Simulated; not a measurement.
**C₃H₁₂AlN (charge +1): single-point calculation**

- system: C₃H₁₂AlN, charge +1, multiplicity 2
- method: RPA (PBE)/def2-SVP, UKS

The geometry was optimised with PBE0/def2-SVP.

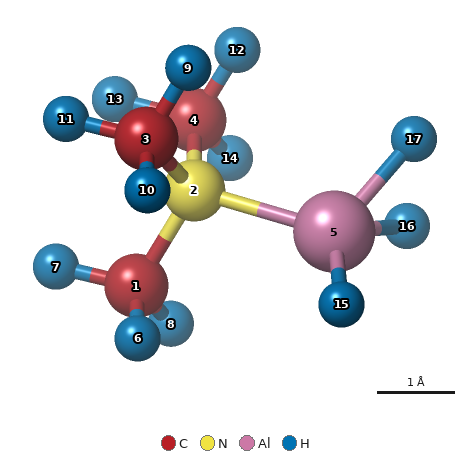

Figure 1. The structure as given in the input (ball-and-stick view, seen at a tilt; atoms are numbered from 1 in the order of the input). Sticks mark near contacts. Bond lengths as drawn: Al–H 1.56 to 1.67 Å, Al–N 1.97 Å, C–H 1.10 Å and C–N 1.48 to 1.49 Å.

## Key numbers

| quantity | value |
| --- | --- |
| outcome | converged |
| total energy | −417.602792 hartree |
| SCF energy | −417.801399 hartree |
| correlation energy | −1.194645 hartree |
| basis functions | 134 |
| ⟨S²⟩ | 0.753 |
| SCF solution under orbital rotations | stable |
| hardware | 8 threads of Arm Neoverse V2, 24 GiB of memory available, shared host |
| wall time | 3 s (CPU time 21 s) |
| peak memory | 0.43 GiB |

## The input
```yaml
crystal:
  periodic: [false, false, false]
  atoms:
    - {symbol: C, position_ang: [-0.382767, 0.349292, -1.480105]}
    - {symbol: "N", position_ang: [0.111485, -0.001909, -0.121408]}
    - {symbol: C, position_ang: [1.435793, 0.634756, 0.109637]}
    - {symbol: C, position_ang: [0.225977, -1.476384, 0.012747]}
    - {symbol: Al, position_ang: [-1.155302, 0.760567, 1.180555]}
    - {symbol: H, position_ang: [-0.486190, 1.440080, -1.573218]}
    - {symbol: H, position_ang: [0.331040, -0.004575, -2.240220]}
    - {symbol: H, position_ang: [-1.356216, -0.129079, -1.661494]}
    - {symbol: H, position_ang: [1.811033, 0.370685, 1.108935]}
    - {symbol: H, position_ang: [1.348243, 1.727664, 0.027044]}
    - {symbol: H, position_ang: [2.156817, 0.279546, -0.642906]}
    - {symbol: H, position_ang: [0.586115, -1.734841, 1.017882]}
    - {symbol: H, position_ang: [0.938315, -1.862724, -0.732100]}
    - {symbol: H, position_ang: [-0.753233, -1.945682, -0.154155]}
    - {symbol: H, position_ang: [-1.324027, 2.310080, 1.123185]}
    - {symbol: H, position_ang: [-2.271795, -0.432980, 1.540141]}
    - {symbol: H, position_ang: [-1.215291, -0.284497, 2.485450]}
basis:
  gaussian:
    orbitals: def2-SVP
correlation:
  method: rpa
  frozen_orbitals: {Al: 5, C: 1, H: 0, "N": 1}
total_charge: 1
hamiltonian:
  xc: pbe
magnetization:
  spin_polarized: true
  initial_magnetization: 1
```

Run as:
```bash
dft run molecule.yaml --threads 8 --pin off --max-ram 17400MiB --events-out events.jsonl --progress --plain --runs-dir runs
```

## Log
```
Functional definition: PBE
  name "PBE"
  parameter kappa = 0.804
  parameter beta = 0.06672455060314922
  exchange = pbe_x(kappa = kappa, mu = beta*pi^2/3)
  correlation = pbe_c(beta = beta)
1363 factors; integrals over basis functions are off by at most 1.5e-3 eV
mean field evaluation 1: about -11351.3567 eV, gradient 5.9e1 eV
mean field evaluation 2: about -11351.3386 eV, gradient 5.9e1 eV
mean field evaluation 4: about -11366.1134 eV, gradient 2.5e1 eV
mean field evaluation 8: about -11368.9562 eV, gradient 3.5e-1 eV
mean field evaluation 16: about -11368.9552 eV, gradient 1.3e-4 eV
mean field evaluation 32: about -11339.9562 eV, gradient 4.3e1 eV
mean field -11368.95520465 eV, -417.8013976163 hartree, gradient 3.8e-6 eV, S^2 0.752551; 1 other end points of the search recorded, 0 dependent functions left out
9 core orbitals not correlated: weight in the atoms' cores, before any rotation towards them, 1.000 or more for the frozen orbitals, at most 0.000 for the correlated occupied ones
reference -11331.04292153 eV, -416.4081469094 hartree; 16, 15 occupied and 109, 110 virtual orbitals, 1363 factors
Total energy: -11363.55086016 eV, -417.6027916195 hartree
```
